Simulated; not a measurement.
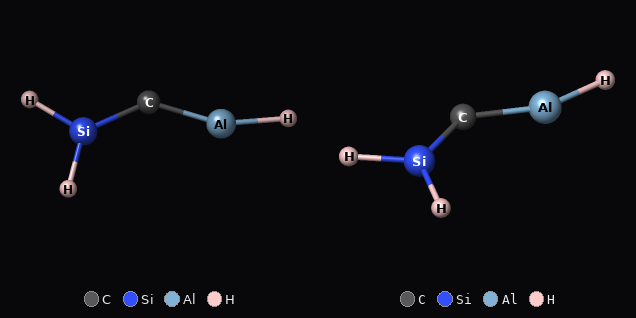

Two views of one molecule.

Computed geometry: PBE-D4/def2-SVP optimisation. No frequency run is at hand to confirm it as a minimum.

Identify the structure.

Formula CH₃AlSi. This geometry has Cs symmetry. All atoms lie on one plane. Coordination: 1 C bent; 1 Si trigonal planar; 1 Al bent.

Cost: the run behind this (6 atoms in its input) took 12 s (wall time) on 2 threads of Arm Neoverse V1. The host was shared with other jobs. The program was a development build.
